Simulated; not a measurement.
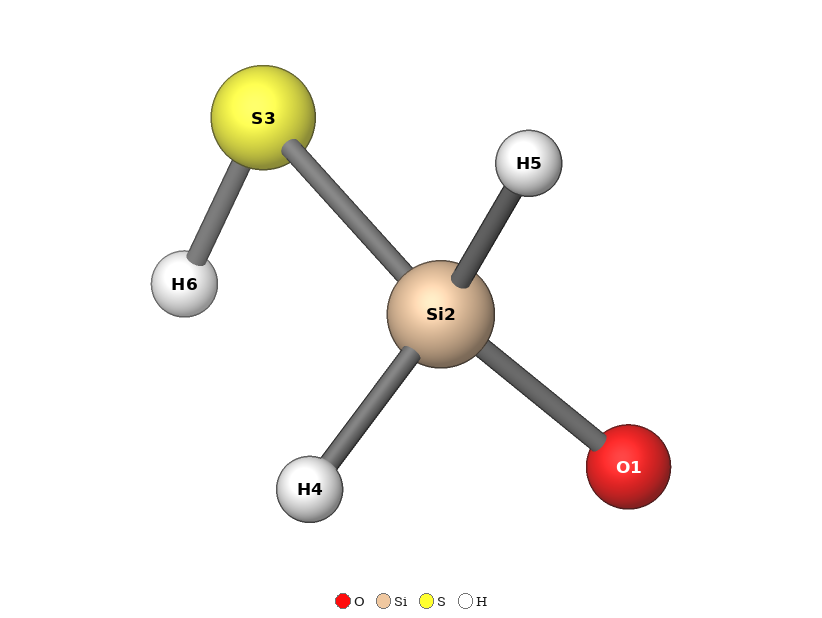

Atoms carry their numbers in the input. State: neutral, doublet. The computed structure is the end point of a PBE0-D4/def2-TZVP optimisation. No frequency run is at hand to confirm it as a minimum.

List the bonds and their lengths.

| bond | length (Å) | order |
| --- | --- | --- |
| O1–Si2 | 1.653 | single |
| Si2–S3 | 2.121 | single |
| Si2–H4 | 1.492 | single |
| Si2–H5 | 1.482 | single |
| S3–H6 | 1.344 | single |

The PBE0-D4/def2-TZVP relaxation behind this (6 atoms in its input) took 3.2 min on 2 threads of Arm Neoverse V1. The host was shared, so the time is rough. The program was a development build.
